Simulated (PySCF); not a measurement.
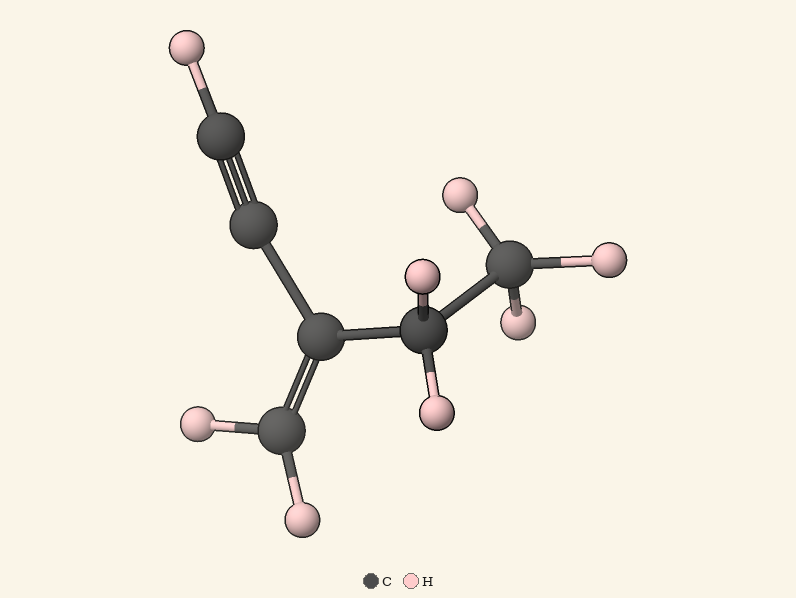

Geometry: a frame of a GFN2-xTB molecular-dynamics simulation, not a minimum. Level of theory: PBE0/pcSseg-1, gas phase (PySCF 2.14.0).

What is the dipole moment?

Answer. 0.58 D.

What is the HOMO energy (Kohn–Sham orbital)?

Answer. −7.27 eV.

What is the LUMO energy (Kohn–Sham orbital)?

Answer. −0.82 eV.

Cost: the PBE0/pcSseg-1 NMR shielding run behind this (14 atoms in its input) took 33 s on one thread (processor not recorded).
